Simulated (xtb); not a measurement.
## C₂H₈GaN: calculation of the molecule and its ions

- system: C₂H₈GaN (GaMe2(NH2)), SMILES [CH3][Ga]([CH3])[NH2]
- method: GFN1-xTB (xtb 6.7.1)

The geometry was optimised with GFN1-xTB.

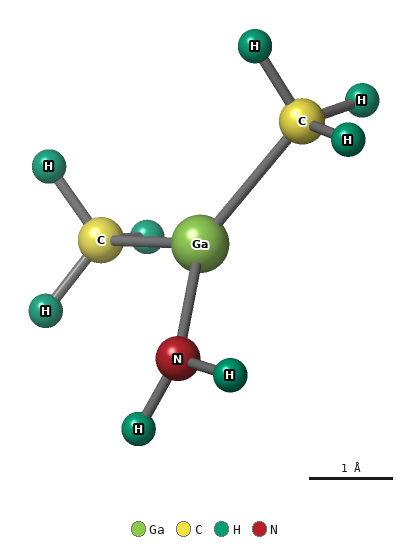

Fig. 1: The structure (ball-and-stick view, seen at a tilt). Sticks mark near contacts.

**Key numbers**

- outcome: converged
- electrons treated: 24
- total energy: −13.040345 hartree
- dispersion energy: −0.003061 hartree
- basis functions: 38
- hardware: 1 thread of Intel Xeon @ 2.50GHz (Skylake/Cascade Lake), 189 GiB of memory available, shared host
- peak memory: 0.072 GiB

Settings noted for this run: method = gfn1-xtb; task = vipea; x = {"accuracy": 30}; geo = {"prev": "A"}. These settings are looser than, or depart from, a standard set-up, so the numbers are not reference values for this system.

**Input file (struc.tmol)**
```
$coord
     -0.148249014477     -0.260007417487     -0.141823945653  ga
      3.665898606423     -0.443254159792      0.023111350504  c
      4.406085432177     -2.373250348134     -0.019785432525  h
      4.350168436150      0.424186823195      1.777438598301  h
      4.577048954672      0.586117454814     -1.525292441492  h
     -2.203836401061      2.961918933216     -0.087078579823  c
     -4.243266629280      2.638152156284      0.019407487300  h
     -1.868844650949      4.139426178732     -1.757577576731  h
     -1.691115908928      4.122796588835      1.551861990804  h
     -1.920188509755     -3.304639663178      0.253015430826  n
     -1.128317674492     -5.019433840447     -0.027344337023  h
     -3.795401537743     -3.472012706036     -0.065932544488  h
$end
```

**File .CHRG**
```
0
```

**File .UHF**
```
0
```

Launched with:
```bash
xtb struc.tmol --acc 30 --vipea --gfn 1 > struc.out 2> xtb.err
```

**The program's output**
```
* xtb version 6.7.1
   ID    Z sym.   atoms
    1   31 ga     1
    2    6 c      2, 6
    3    1 h      3-5, 7-9, 11, 12
    4    7 n      10

           -------------------------------------------------
          |                Calculation Setup                |
           -------------------------------------------------

          program call               : xtb struc.tmol --acc 30 --vipea --gfn 1
          coordinate file            : struc.tmol
          omp threads                :                     1

           -------------------------------------------------
          |                 G F N 1 - x T B                 |
           -------------------------------------------------

      * Hamiltonian:
        H0-scaling (s, p, d)           1.850000    2.250000    2.000000
        zeta-weighting                 0.000000
      * Dispersion:
        s8                             2.400000
        a1                             0.630000
        a2                             5.000000
        s9                             0.000000
      * Repulsion:
        kExp                           1.500000
        rExp                           1.000000
      * Coulomb:
        alpha                          2.000000
        third order                    atomic
        anisotropic                    false
      * Halogen bond correction:
        rad-scale                      1.300000
        damping                        0.440000

          ...................................................
          :                      SETUP                      :
          :.................................................:
          :  # basis functions                  38          :
          :  # atomic orbitals                  37          :
          :  # shells                           25          :
          :  # electrons                        24          :
          :  # halogen bonds                     0          :
          :  max. iterations                   250          :
          :  Hamiltonian                  GFN1-xTB          :
          :  restarted?                      false          :
          :  GBSA solvation                  false          :
          :  PC potential                    false          :
          :  electronic temp.          300.0000000     K    :
          :  accuracy                   30.0000000          :
          :  -> integral cutoff          0.2000000E+02      :
          :  -> integral neglect         0.3000000E-06      :
          :  -> SCF convergence          0.3000000E-04 Eh   :
          :  -> wf. convergence          0.6000000E-03 e    :
          :  Broyden damping             0.4000000          :
          :  net charge                          0          :
          :  unpaired electrons                  0          :
          ...................................................

 iter      E             dE          RMSdq      gap      omega  full diag
   1    -13.1784597 -0.131785E+02  0.713E+00    4.79       0.0  T
   2    -13.1885115 -0.100518E-01  0.438E+00    5.37       1.0  T
   3    -13.1886109 -0.994346E-04  0.385E-01    5.13       1.0  T
   4    -13.1892846 -0.673686E-03  0.119E-01    5.31       1.0  T
   5    -13.1893197 -0.350484E-04  0.365E-03    5.30       7.9  T
   6    -13.1893198 -0.157244E-06  0.148E-03    5.29      19.5  T
   7    -13.1893198 -0.316127E-08  0.511E-04    5.29      56.5  T

   *** convergence criteria satisfied after 7 iterations ***

         #    Occupation            Energy/Eh            Energy/eV
      -------------------------------------------------------------
         1        2.0000           -0.7087587             -19.2863
       ...           ...                  ...                  ...
         6        2.0000           -0.5004746             -13.6186
         7        2.0000           -0.5002981             -13.6138
         8        2.0000           -0.4955994             -13.4859
         9        2.0000           -0.4943372             -13.4516
        10        2.0000           -0.4312186             -11.7341
        11        2.0000           -0.4046381             -11.0108
        12        2.0000           -0.3809512             -10.3662 (HOMO)
        13                         -0.1863905              -5.0719 (LUMO)
        14                         -0.1378062              -3.7499
        15                         -0.1161773              -3.1613
        16                         -0.1026379              -2.7929
        17                         -0.0975622              -2.6548
       ...                                ...                  ...
        37                          0.8262792              22.4842
      -------------------------------------------------------------
                  HL-Gap            0.1945607 Eh            5.2943 eV
             Fermi-level           -0.2836709 Eh           -7.7191 eV

 SCC (total)                   0 d,  0 h,  0 min,  0.022 sec
 SCC setup                      ...        0 min,  0.000 sec (  0.758%)
 Dispersion                     ...        0 min,  0.000 sec (  0.480%)
 classical contributions        ...        0 min,  0.000 sec (  0.158%)
 integral evaluation            ...        0 min,  0.005 sec ( 23.838%)
 iterations                     ...        0 min,  0.005 sec ( 22.326%)
 molecular gradient             ...        0 min,  0.011 sec ( 50.809%)
 printout                       ...        0 min,  0.000 sec (  1.527%)

         :::::::::::::::::::::::::::::::::::::::::::::::::::::
         ::                     SUMMARY                     ::
         :::::::::::::::::::::::::::::::::::::::::::::::::::::
         :: total energy             -13.040344571948 Eh    ::
         :: gradient norm              0.000055885313 Eh/a0 ::
         :: HOMO-LUMO gap              5.294266878128 eV    ::
         ::.................................................::
         :: SCC energy               -13.189319818686 Eh    ::
         :: -> electrostatic           0.028214503622 Eh    ::
         :: repulsion energy           0.152036640035 Eh    ::
         :: dispersion energy         -0.003061393297 Eh    ::
         :: halogen bond corr.         0.000000000000 Eh    ::
         :: add. restraining           0.000000000000 Eh    ::
         :: total charge              -0.000000000000 e     ::
         :::::::::::::::::::::::::::::::::::::::::::::::::::::

           -------------------------------------------------
          |        vertical delta SCC IP calculation        |
           -------------------------------------------------

 iter      E             dE          RMSdq      gap      omega  full diag
   1    -12.6024895 -0.126025E+02  0.250E+00    5.29       0.0  T
   2    -12.5853610  0.171284E-01  0.279E+00    5.48       1.0  T
   3    -12.6447989 -0.594378E-01  0.167E+00    5.82       1.0  T
   4    -12.5694331  0.753658E-01  0.281E+00    4.72       1.0  T
   5    -12.6233358 -0.539027E-01  0.195E+00    5.59       1.0  T
   6    -12.6374390 -0.141032E-01  0.182E+00    5.73       1.0  T
   7    -12.6411146 -0.367559E-02  0.173E+00    5.76       1.0  T
   8    -12.6531706 -0.120560E-01  0.142E+00    5.83       1.0  T
   9    -12.6884905 -0.353200E-01  0.355E-01    5.87       1.0  T
  10    -12.6723462  0.161443E-01  0.981E-01    5.86       1.0  T
  11    -12.6909621 -0.186159E-01  0.291E-02    5.88       1.0  T
  12    -12.6877173  0.324482E-02  0.409E-01    5.87       1.0  T
  13    -12.6907133 -0.299600E-02  0.116E-01    5.88       1.0  T
  14    -12.6871644  0.354897E-02  0.442E-01    5.87       1.0  T
  15    -12.6883616 -0.119720E-02  0.366E-01    5.87       1.0  T
  16    -12.6880809  0.280662E-03  0.385E-01    5.87       1.0  T
  17    -12.6894894 -0.140854E-02  0.276E-01    5.88       1.0  T
  18    -12.6902519 -0.762469E-03  0.193E-01    5.88       1.0  T
  19    -12.6907954 -0.543466E-03  0.966E-02    5.88       1.0  T
  20    -12.6909054 -0.109982E-03  0.607E-02    5.88       1.0  T
  21    -12.6909711 -0.657156E-04  0.178E-02    5.88       1.6  T
  22    -12.6909743 -0.324726E-05  0.122E-02    5.88       2.4  T
  23    -12.6909772 -0.290759E-05  0.934E-04    5.88      30.9  T
  24    -12.6909772  0.709832E-07  0.212E-03    5.88      13.6  T
     SCC iter.                  ...        0 min,  0.013 sec
     gradient                   ...        0 min,  0.011 sec
------------------------------------------------------------------------
empirical IP shift (eV):    4.8455
delta SCC IP (eV):    8.7151
------------------------------------------------------------------------
           -------------------------------------------------
          |        vertical delta SCC EA calculation        |
           -------------------------------------------------

 iter      E             dE          RMSdq      gap      omega  full diag
   1    -13.2447743 -0.132448E+02  0.219E+00    1.68       0.0  T
   2    -13.2727646 -0.279903E-01  0.980E-01    1.34       1.0  T
   3    -13.2771352 -0.437059E-02  0.696E-01    1.16       1.0  T
   4    -13.2776700 -0.534785E-03  0.223E-01    1.04       1.0  T
   5    -13.2776802 -0.101827E-04  0.536E-02    1.04       1.0  T
   6    -13.2776861 -0.591227E-05  0.312E-02    1.04       1.0  T
   7    -13.2776925 -0.637255E-05  0.528E-03    1.04       5.5  T
   8    -13.2776925 -0.719705E-08  0.261E-03    1.04      11.1  T
     SCC iter.                  ...        0 min,  0.004 sec
     gradient                   ...        0 min,  0.011 sec
------------------------------------------------------------------------
empirical EA shift (eV):    4.8455
delta SCC EA (eV):   -2.4408
------------------------------------------------------------------------
           -------------------------------------------------
          |                Property Printout                |
           -------------------------------------------------

    * Orbital Energies and Occupations

         #    Occupation            Energy/Eh            Energy/eV
      -------------------------------------------------------------
         1        2.0000           -0.5233827             -14.2420
         2        2.0000           -0.4132518             -11.2452
         3        2.0000           -0.4127924             -11.2327
         4        2.0000           -0.3355134              -9.1298
         5        2.0000           -0.3314860              -9.0202
         6        2.0000           -0.3099591              -8.4344
         7        2.0000           -0.3087999              -8.4029
         8        2.0000           -0.3039842              -8.2718
         9        2.0000           -0.3033619              -8.2549
        10        2.0000           -0.2406539              -6.5485
        11        2.0000           -0.2089174              -5.6849
        12        2.0000           -0.1896630              -5.1610
        13        1.0000            0.0061346               0.1669 (HOMO)
        14                          0.0444339               1.2091 (LUMO)
        15                          0.0682887               1.8582
        16                          0.0764577               2.0805
        17                          0.0862695               2.3475
        18                          0.0903326               2.4581
        19                          0.0932514               2.5375
        20                          0.0983857               2.6772
        21                          0.1144599               3.1146
        22                          0.1520816               4.1384
        23                          0.2272895               6.1849
        24                          0.2426752               6.6035
       ...                                ...                  ...
        37                          1.0146248              27.6093
      -------------------------------------------------------------
                  HL-Gap            0.0382993 Eh            1.0422 eV
             Fermi-level           -0.0332400 Eh           -0.9045 eV

  Mulliken/CM5 charges         n(s)   n(p)   n(d)
     1ga   -0.01608  0.00552   1.481  1.252  0.284
     2c    -0.24050 -0.37560   1.032  3.208  0.000
     3h    -0.02371  0.02777   1.024  0.000  0.000
     4h    -0.01854  0.03268   1.019  0.000  0.000
     5h    -0.04246  0.00858   1.042  0.000  0.000
     6c    -0.24030 -0.37539   1.032  3.208  0.000
     7h    -0.02240  0.02909   1.022  0.000  0.000
     8h    -0.04413  0.00689   1.044  0.000  0.000
     9h    -0.01898  0.03221   1.019  0.000  0.000
    10n    -0.60297 -1.03787   1.436  4.167  0.000
    11h     0.13505  0.32307   0.865  0.000  0.000
    12h     0.13502  0.32305   0.865  0.000  0.000

Wiberg/Mayer (AO) data.
largest (>0.10) Wiberg bond orders for each atom

 ---------------------------------------------------------------------------
     #   Z sym  total        # sym  WBO       # sym  WBO       # sym  WBO
 ---------------------------------------------------------------------------
     1  31 ga   3.046 --    10 n    0.979     6 c    0.800     2 c    0.800
     2   6 c    3.812 --     3 h    0.955     5 h    0.953     4 h    0.942
                             1 ga   0.800
     3   1 h    1.041 --     2 c    0.955
     4   1 h    1.026 --     2 c    0.942
     5   1 h    1.089 --     2 c    0.953
     6   6 c    3.812 --     7 h    0.955     8 h    0.952     9 h    0.943
                             1 ga   0.800
     7   1 h    1.037 --     6 c    0.955
     8   1 h    1.094 --     6 c    0.952
     9   1 h    1.026 --     6 c    0.943
    10   7 n    3.005 --     1 ga   0.979    11 h    0.949    12 h    0.949
    11   1 h    1.017 --    10 n    0.949
    12   1 h    1.017 --    10 n    0.949
 ---------------------------------------------------------------------------

Topologies differ in total number of bonds
Writing topology from bond orders to xtbtopo.mol

 dipole moment from electron density (au)
     X       Y       Z
  -0.0692  -0.1077   0.4678  total (Debye):    1.233

           -------------------------------------------------
          | TOTAL ENERGY              -13.128717220102 Eh   |
          | GRADIENT NORM               0.129383997569 Eh/α |
          | HOMO-LUMO GAP               1.042177453048 eV   |
           -------------------------------------------------

------------------------------------------------------------------------
------------------------------------------------------------------------
 total:
 *  cpu-time:     0 d,  0 h,  0 min,  0.087 sec
 * ratio c/w:     0.981 speedup
 SCF:
 *  cpu-time:     0 d,  0 h,  0 min,  0.073 sec
 * ratio c/w:     0.981 speedup
```

**Standard error**
```
normal termination of xtb
```
